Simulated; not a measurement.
**NbB2/AlN/Cd: conductance for both polarities**

Aim: does the conductance of NbB2/AlN/Cd change when the barrier's polarity is reversed? The lower electrode is NbB2 AlB2(0001), the upper one Cd hcp(0001); the barrier is AlN wurtzite(0001) (whole bilayers). In the first transport cell, after relaxation, the nearest pair of electrode and barrier is Nb–N at 2.61 Å, at a slant, at the lower face and Cd–Al at 3.12 Å, at a slant, at the upper one. All share a net of side 3.12 Å, which strains the lower electrode by +0.3 %, the upper one by +3.0 % and the barrier by -0.3 %, against typed lattice constants near PBE's. The first steps treat the bulk electrodes alone.

Program: an electronic-structure code. Level of theory: PBE DFT, plane waves, PAW files, in the first sound run; inputs show where later runs differ. Results are calculated unless marked as measured.

### Step 1. The structure

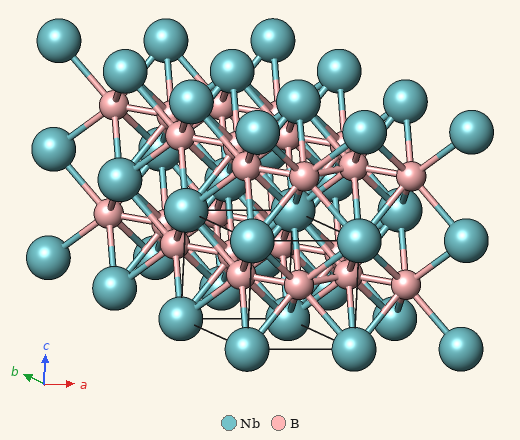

The cell as given, slightly off an axis (niobium teal, boron pink). 2×3×2 cells are drawn. Some periodic images of atoms are drawn too.

### Step 2. Layer spacing of the electrode, 3 atoms, electrode NbB2 AlB2(0001)

The electrode is held to the junction's net and relaxed along the normal; its spacing is used for the ideal lead layers.

File input.yaml:

```yaml
crystal:
  lattice:
    - [3.12, 0.0, 0.0]
    - [-1.56, 2.7019992598, 0.0]
    - [0.0, 0.0, 3.3125273312]
  atoms:
    - { symbol: Nb, position: [0.0, 0.0, 0.0] }
    - { symbol: B, position: [0.3333333333, 0.6666666667, 0.5] }
    - { symbol: B, position: [0.6666666667, 0.3333333333, 0.5] }
kpoints:
  mp_grid: { grid: [12, 12, 9] }
scf:
  occupations: { method: fermi_dirac, width: 0.1 }
  max_iter: 150
hamiltonian:
  xc: pbe
relax:
  f_tol: 0.01
  max_steps: 40
  cell: { fix: [a, b, angles] }
```

Started as:

```bash
> dft run input.yaml --threads 4 --pin off --max-ram 10240MiB --backend cpu --events-out ev --progress --plain --runs-dir out
```

Numbers of over 12 decimals in the logs are rounded to 6 here.

Log:

```text
Engine: dft, aarch64-unknown-linux-gnu
Pseudopotentials: kind: paw
Pseudopotential: Nb, paw, valence charge 13, recommended cutoff 420 eV (normal), Nb.paw
Pseudopotential: B, paw, valence charge 3, recommended cutoff 420 eV (normal), B.paw
Functional definition: PBE
  parameter kappa = 0.804
  parameter beta = 0.066725
  exchange = pbe_x(kappa = kappa, mu = beta*pi^2/3)
  correlation = pbe_c(beta = beta)
Crystal: 3 atoms, lattice volume = 27.925 Å³
Basis set: ecut = 420 eV, 551 PW (Γ), exchange–correlation on 48×48×48 points (8 copies of the dense FFT grid, shifted against one another)
Bands: 14, of which v1, the nominal top of the filled ones, is band 10 counted from 1 (9 counted from 0)
Symmetry: 24 space group operations
Space group: P6/mmm (ITA 191), of the structure as read, at distance tolerance 3.0e-5 Å
k-points: 95 of 1296
Non-local potential: Nb, projectors of the file, l = 0: 3, l = 1: 2, l = 2: 2, l = 3: 1
Non-local potential: B, projectors of the file, l = 0: 2, l = 1: 2, l = 2: 1
PAW form: soft (Blöchl's): semilocal exchange-correlation on the pseudo side does not see the compensation charge
PAW one-centre angular grid: Nb, 590 points (default); XC on 64 Gauss nodes
PAW one-centre angular grid: B, 110 points (default); XC on 64 Gauss nodes
Initial density: superposition of atomic densities (neutral atoms: chi_scale 0, normalization atom), corrected by the library's trained network
Initial wavefunctions: pseudopotential atomic-orbital guess
Functional: x = pbe(κ = 0.804, μ = 0.219515), c = pbe(β = 0.066725)
SCF iter   1: F=—  HF=-4866.322693 eV  |F-HF|=—  |Δ(HF+E_count)|=         —  Δρ=1.39e-3  dr2=2.92e-4  ethr=1.77e-3  ⟨swp⟩=5.1  Hψ=7081  notcnv=0
preconditioner: auto → none  [metal: Δε(μ)=0.041 eV  Ē_g=9.277 eV  σ=0.100 eV  W_gap=0.10  n_scr=8 (ndim 8)  ℏωp=23.3 eV  f_vac=0.000  D(μ)=1.07/eV (n_scr^D=8)  sad-step TF]
SCF iter   2: F=—  HF=-4866.322461 eV  |F-HF|=—  |Δ(HF+E_count)|=   2.32e-4  Δρ=8.22e-4  dr2=1.33e-4  ethr=1.54e-6  ⟨swp⟩=2.0  Hψ=2449  notcnv=0
SCF iter   3: F=—  HF=-4866.322470 eV  |F-HF|=—  |Δ(HF+E_count)|=   8.72e-6  Δρ=2.82e-4  dr2=1.34e-5  ethr=7.03e-7  ⟨swp⟩=2.0  Hψ=2144  notcnv=0
SCF iter   4: F=—  HF=-4866.322465 eV  |F-HF|=—  |Δ(HF+E_count)|=   4.63e-6  Δρ=9.55e-5  dr2=1.21e-6  ethr=7.04e-8  ⟨swp⟩=2.2  Hψ=2148  notcnv=0
SCF iter   5: F=—  HF=-4866.322465 eV  |F-HF|=—  |Δ(HF+E_count)|=   4.03e-7  Δρ=3.30e-5  dr2=1.72e-7  ethr=6.37e-9  ⟨swp⟩=2.0  Hψ=2240  notcnv=0
SCF iter   6: F=-4866.322465 eV  HF=-4866.322465 eV  |F-HF|=1.08e-8  |Δ(HF+E_count)|=   7.29e-8  Δρ=1.07e-5  dr2=1.53e-8  ethr=5.26e-10  ⟨swp⟩=4.0  Hψ=3947  notcnv=0
SCF 1 converged in 6 iterations: F = -4866.322465 eV  dr2 = 1.53e-8
  greatest PAW one-centre occupation: 0.998 electrons in one spin orbital (limit 2), on the Nb atom at site 0 (counted from 0), in its partial waves of l = 0
relax step   1: F+E_penalty+E_count = -4866.32246455 eV  Δ(F+E_penalty+E_count) = +0.000e0 eV  max|allowed force component| = 4.009e-16 eV/Å  Δτ_max = 0.0000 Å  P = -0.856 GPa  Ω = 27.925 Å³  fix = [a, b, alpha, beta, gamma]  reactions: a -1.837, b -1.837 GPa  (6 SCF iters, dr2 threshold 1.00e-7 eV, accepted)
Crystal: 3 atoms, lattice volume = 28.019 Å³
Initial density: handed on by an earlier stage of this run
Initial wavefunctions: those handed on with the density
iter 1 solved again at ethr=6.90e-7 eV; its pass at ethr=3.10e-3 eV (dr2=1.31e-4 eV) is discarded
SCF iter   1: F=—  HF=-4866.322598 eV  |F-HF|=—  |Δ(HF+E_count)|=         —  Δρ=5.10e-4  dr2=1.39e-4  ethr=6.90e-7  ⟨swp⟩=2.0  Hψ=8140  notcnv=0
preconditioner: auto → none  [metal: Δε(μ)=0.026 eV  Ē_g=9.247 eV  σ=0.100 eV  W_gap=0.06  n_scr=8 (ndim 8)  ℏωp=23.3 eV  f_vac=0.000  D(μ)=1.07/eV (n_scr^D=8)]
SCF iter   2: F=—  HF=-4866.322566 eV  |F-HF|=—  |Δ(HF+E_count)|=   3.18e-5  Δρ=1.99e-4  dr2=1.54e-5  ethr=6.90e-7  ⟨swp⟩=2.2  Hψ=1672  notcnv=0
SCF iter   3: F=—  HF=-4866.322562 eV  |F-HF|=—  |Δ(HF+E_count)|=   3.63e-6  Δρ=4.78e-5  dr2=5.27e-7  ethr=8.12e-8  ⟨swp⟩=2.1  Hψ=1607  notcnv=0
iter 4 did not close the SCF: its close was put off for the readings that it lacked (scf_convergence_deferred on its scf_iter line)
SCF iter   4: F=-4866.322562 eV  HF=-4866.322562 eV  |F-HF|=6.20e-10  |Δ(HF+E_count)|=   6.69e-8  Δρ=8.11e-6  dr2=8.43e-9  ethr=2.77e-9  ⟨swp⟩=2.2  Hψ=1824  notcnv=0
iter 5 did not close the SCF: its close was put off for the readings that it lacked (scf_convergence_deferred on its scf_iter line)
SCF iter   5: F=-4866.322562 eV  HF=-4866.322562 eV  |F-HF|=4.55e-11  |Δ(HF+E_count)|=   1.68e-9  Δρ=1.16e-6  dr2=1.99e-10  ethr=4.44e-11  ⟨swp⟩=2.3  Hψ=2175  notcnv=0
SCF iter   6: F=-4866.322562 eV  HF=-4866.322562 eV  |F-HF|=1.82e-12  |Δ(HF+E_count)|=  4.00e-11  Δρ=1.46e-7  dr2=4.17e-12  ethr=1.05e-12  ⟨swp⟩=1.0  Hψ=3669  notcnv=0
SCF 2 converged in 6 iterations: F = -4866.322562 eV  dr2 = 4.17e-12
relax step   2: F+E_penalty+E_count = -4866.32256208 eV  Δ(F+E_penalty+E_count) = -9.754e-5 eV  max|allowed force component| = 4.934e-17 eV/Å  Δτ_max = 0.0000 Å  P = -1.754 GPa  Ω = 28.019 Å³  energy of the carried Pulay correction = -1.168e-4 eV  fix = [a, b, alpha, beta, gamma]  reactions: a -2.445, b -2.445 GPa  (6 SCF iters, dr2 threshold 3.00e-7 eV, accepted)
Crystal: 3 atoms, lattice volume = 27.996 Å³
iter 1 solved again at ethr=4.42e-8 eV; its pass at ethr=3.10e-3 eV (dr2=8.40e-6 eV) is discarded
SCF iter   1: F=—  HF=-4866.322621 eV  |F-HF|=—  |Δ(HF+E_count)|=         —  Δρ=1.29e-4  dr2=8.79e-6  ethr=4.42e-8  ⟨swp⟩=2.0  Hψ=8090  notcnv=0
preconditioner: auto → none  [metal: Δε(μ)=0.028 eV  Ē_g=9.258 eV  σ=0.100 eV  W_gap=0.07  n_scr=8 (ndim 8)  ℏωp=23.3 eV  f_vac=0.000  D(μ)=1.07/eV (n_scr^D=8)]
SCF iter   2: F=—  HF=-4866.322619 eV  |F-HF|=—  |Δ(HF+E_count)|=   1.59e-6  Δρ=5.05e-5  dr2=9.83e-7  ethr=4.42e-8  ⟨swp⟩=2.2  Hψ=1672  notcnv=0
iter 3 did not close the SCF: its close was put off for the readings that it lacked (scf_convergence_deferred on its scf_iter line)
SCF iter   3: F=-4866.322619 eV  HF=-4866.322619 eV  |F-HF|=1.57e-8  |Δ(HF+E_count)|=   2.31e-7  Δρ=1.20e-5  dr2=3.28e-8  ethr=5.17e-9  ⟨swp⟩=2.1  Hψ=1597  notcnv=0
iter 4 did not close the SCF: its close was put off for the readings that it lacked (scf_convergence_deferred on its scf_iter line)
SCF iter   4: F=-4866.322619 eV  HF=-4866.322619 eV  |F-HF|=4.64e-11  |Δ(HF+E_count)|=   4.13e-9  Δρ=2.03e-6  dr2=5.14e-10  ethr=1.73e-10  ⟨swp⟩=2.2  Hψ=1809  notcnv=0
iter 5 did not close the SCF: its close was put off for the readings that it lacked (scf_convergence_deferred on its scf_iter line)
SCF iter   5: F=-4866.322619 eV  HF=-4866.322619 eV  |F-HF|=1.82e-12  |Δ(HF+E_count)|=  1.15e-10  Δρ=2.87e-7  dr2=1.22e-11  ethr=2.71e-12  ⟨swp⟩=2.3  Hψ=2175  notcnv=0
SCF iter   6: F=-4866.322619 eV  HF=-4866.322619 eV  |F-HF|=9.09e-13  |Δ(HF+E_count)|=  2.73e-12  Δρ=3.73e-8  dr2=2.51e-13  ethr=1.00e-12  ⟨swp⟩=1.0  Hψ=3040  notcnv=0
SCF 3 converged in 6 iterations: F = -4866.322619 eV  dr2 = 2.51e-13
relax step   3: F+E_penalty+E_count = -4866.32261911 eV  Δ(F+E_penalty+E_count) = -5.703e-5 eV  max|allowed force component| = 4.441e-16 eV/Å  Δτ_max = 0.0000 Å  P = -1.530 GPa  Ω = 27.996 Å³  energy of the carried Pulay correction = -8.744e-5 eV  fix = [a, b, alpha, beta, gamma]  reactions: a -2.293, b -2.293 GPa  (6 SCF iters, dr2 threshold 3.00e-7 eV, accepted)
Initial wavefunctions: pseudopotential atomic-orbital guess (no wavefunctions were taken with the density)
iter 1 solved again at ethr=2.12e-8 eV; its pass at ethr=3.10e-3 eV (dr2=4.02e-6 eV) is discarded
SCF iter   1: F=—  HF=-4866.322727 eV  |F-HF|=—  |Δ(HF+E_count)|=         —  Δρ=1.93e-5  dr2=4.33e-9  ethr=2.12e-8  ⟨swp⟩=3.0  Hψ=10611  notcnv=0
preconditioner: auto → none  [metal: Δε(μ)=0.029 eV  Ē_g=9.258 eV  σ=0.100 eV  W_gap=0.07  n_scr=8 (ndim 8)  ℏωp=23.3 eV  f_vac=0.000  D(μ)=1.07/eV (n_scr^D=8)]
SCF iter   2: F=—  HF=-4866.322727 eV  |F-HF|=—  |Δ(HF+E_count)|=   5.42e-7  Δρ=9.72e-6  dr2=1.07e-9  ethr=2.28e-11  ⟨swp⟩=2.1  Hψ=2172  notcnv=0
iter 3 did not close the SCF: its close was put off for the readings that it lacked (scf_convergence_deferred on its scf_iter line)
SCF iter   3: F=-4866.322728 eV  HF=-4866.322728 eV  |F-HF|=7.28e-12  |Δ(HF+E_count)|=   3.67e-8  Δρ=3.28e-7  dr2=2.47e-11  ethr=5.61e-12  ⟨swp⟩=2.1  Hψ=1892  notcnv=0
iter 4 did not close the SCF: its close was put off for the readings that it lacked (scf_convergence_deferred on its scf_iter line)
SCF iter   4: F=-4866.322728 eV  HF=-4866.322728 eV  |F-HF|=9.09e-13  |Δ(HF+E_count)|=  3.64e-12  Δρ=6.73e-8  dr2=6.38e-13  ethr=1.00e-12  ⟨swp⟩=1.0  Hψ=1330  notcnv=0
iter 5 did not close the SCF: its close was put off for the readings that it lacked (scf_convergence_deferred on its scf_iter line)
SCF iter   5: F=-4866.322728 eV  HF=-4866.322728 eV  |F-HF|=2.73e-12  |Δ(HF+E_count)|=  2.73e-12  Δρ=8.59e-9  dr2=1.54e-14  ethr=1.00e-12  ⟨swp⟩=1.0  Hψ=1330  notcnv=0
iter 6 did not close the SCF: its close was put off for the readings that it lacked (scf_convergence_deferred on its scf_iter line)
SCF iter   6: F=-4866.322728 eV  HF=-4866.322728 eV  |F-HF|=1.82e-12  |Δ(HF+E_count)|=  3.64e-12  Δρ=2.77e-9  dr2=6.84e-16  ethr=1.00e-12  ⟨swp⟩=1.0  Hψ=1330  notcnv=0
SCF iter   7: F=-4866.322728 eV  HF=-4866.322728 eV  |F-HF|=1.82e-12  |Δ(HF+E_count)|=  1.82e-12  Δρ=5.32e-10  dr2=5.40e-17  ethr=1.00e-12  ⟨swp⟩=2.0  Hψ=3450  notcnv=0
SCF 4 converged in 7 iterations: F = -4866.322728 eV  dr2 = 5.40e-17
relax step   4: F+E_penalty+E_count = -4866.32272752 eV  Δ(F+E_penalty+E_count) = -1.084e-4 eV  max|allowed force component| = 4.009e-16 eV/Å  Δτ_max = 0.0000 Å  P = -1.525 GPa  Ω = 27.996 Å³  fix = [a, b, alpha, beta, gamma]  reactions: a -2.291, b -2.291 GPa  stress off target by 4.94e-3 GPa on what of the cell is left free  SCF on the basis re-selected at this cell (its energy is not comparable with the rows above)  (7 SCF iters)
basis re-selected at this cell: Δ(F+E_penalty+E_count) = -1.084e-4 eV, ΔP = +0.004 GPa vs the last step (what re-selecting the basis moved, of the pressure what is left beyond the Pulay correction that the steps carried, after the strain that the cell walked since its last selection, with what the two solves' SCF thresholds leave and, on support functions, any second-order correction that the steps lacked; it is no m [...]
SCF converged after 7 iterations
Free energy (F): -4866.322728 eV
Harris-Foulkes:  -4866.322728 eV  (|F-HF|=1.82e-12)
Internal energy: -4866.288760 eV  (E = F + TS)
E sigma→0 (E₀):  -4866.305744 eV
Entropy (-TS):   -0.033967 eV (-11.322 meV/atom)
Fermi energy:    18.246347 eV
--- Per-component energies (eV) ---
  E_band       = -23.000101
  E_kinetic    = 496.423417
  E_local      = -714.770935  (includes V_loc(G=0)·N_el)
  E_nonlocal   = 140.454409
  E_hartree    = 229.943279
  E_xc         = -242.302979
  E_vxc        = -292.672390  (∫ρ·V_xc dr)
  E_paw        = -3230.263591  (= ΣΔE_a)
  E_vpaw       = -112.321162  (= ΣTr[D̂ρ^β])
  E_aug_tail   = 0.000003  (compensation charges beyond the density's cutoff)
  E_ewald      = -1545.772362
  E_smearing   = -0.033967  (= −TS)
  E_closure    = 0.000000  (closes the sum)
  Σ components = -4866.322728   (vs F -4866.322728, Δ=0.00e0)
--- Forces (eV/Å), atoms counted from 1 ---
  atom   1  Nb    -0.00000000     0.00000000     0.00000000
  atom   2  B      0.00000000     0.00000000     0.00000000
  atom   3  B     -0.00000000    -0.00000000     0.00000000
  max |Σ_I F_I| component: 1.85e-17 eV/Å
--- Stress (GPa, compression-positive) ---
       -2.290682      -0.000000       0.000000
       -0.000000      -2.290682       0.000000
        0.000000       0.000000       0.004940
  P = ⅓ Tr σ = -1.5255 GPa (-15.255 kbar)
--- Relaxed structure (3 steps of the walk, 3 accepted, 1 SCFs on fresh bases) ---
  F+E_penalty+E_count = -4866.32272752 eV   max|allowed force component| = 4.009e-16 eV/Å   (the final SCF, on the basis selected at the relaxed cell)
  cell:  # Å, volume = 27.9958 Å³
    - [3.120000, 0, 0.0]
    - [-1.560000, 2.701999, 0.0]
    - [0.0, 0.0, 3.320880]
  atoms:
    - { symbol: Nb, position: [0, 0, 0.0] }
    - { symbol: B, position: [0.333333, 0.666667, 0.5] }
    - { symbol: B, position: [0.666667, 0.333333, 0.5] }
```

It took 2.9 s on 4 threads of Arm Neoverse V2, shared host; peak memory 0.34 GiB; 8.2 s of CPU time.

Relaxation path:

| step | energy less that of the first step (eV) | largest force component (eV/Å) | pressure (GPa) | volume (Å³) |
| --- | --- | --- | --- | --- |
| 1 | 0.0000 | 0.0000 | -0.86 | 27.93 |
| 2 | -0.0001 | 0.0000 | -1.75 | 28.02 |
| 3 | -0.0002 | 0.0000 | -1.53 | 28.00 |
| 4* | -0.0003 | 0.0000 | -1.53 | 28.00 |

Relaxation steps marked * repeat the geometry before them on a plane-wave basis chosen anew for their cell, so energy and pressure can jump there.

The run keeps the 24 symmetry operations that it works with, so distortions that break them were not tested.

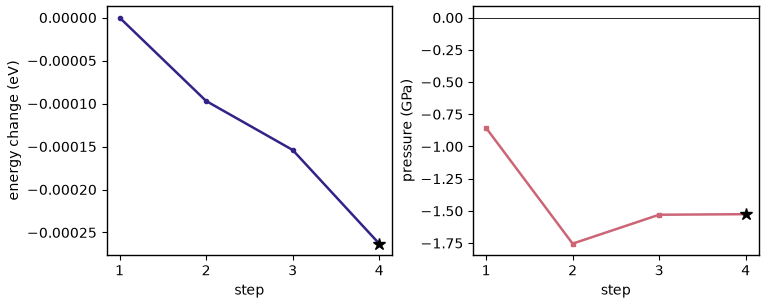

Energy and pressure along the relaxation. Stars mark steps on a basis chosen anew.

| conventional cell, symmetrised | before | after | change |
| --- | --- | --- | --- |
| a (Å) | 3.120 | 3.120 | -0.0 % |
| b (Å) | 3.120 | 3.120 | -0.0 % |
| c (Å) | 3.313 | 3.321 | +0.3 % |
| volume (Å³/atom) | 9.31 | 9.33 | +0.3 % |

The relaxed structure:

```
Nb B
1.0
     3.12000    0.00000    0.00000
    -1.56000    2.70200    0.00000
     0.00000    0.00000    3.32088
Nb B
1 2
Direct
  0.00000 0.00000 0.00000
  0.33333 0.66667 0.50000
  0.66667 0.33333 0.50000
```

Numbers from this step:

| Item | Value |
| --- | --- |
| free energy | -4866.3227 eV |
| Fermi energy | 18.25 eV |
| pressure | -1.525 GPa |

The cell grew by 0.3 % in volume.

[end of part 1 of 7]

[Logs are printed without paths, hosts, clocks, repeated set-up lines and the standing remarks that a program may print on its own settings, such as how far it seeks lower states.]

[Hosts, paths, dates, database ids (printed as entryN), source tags and the programs' standing remarks are cut or masked in the printed files.]
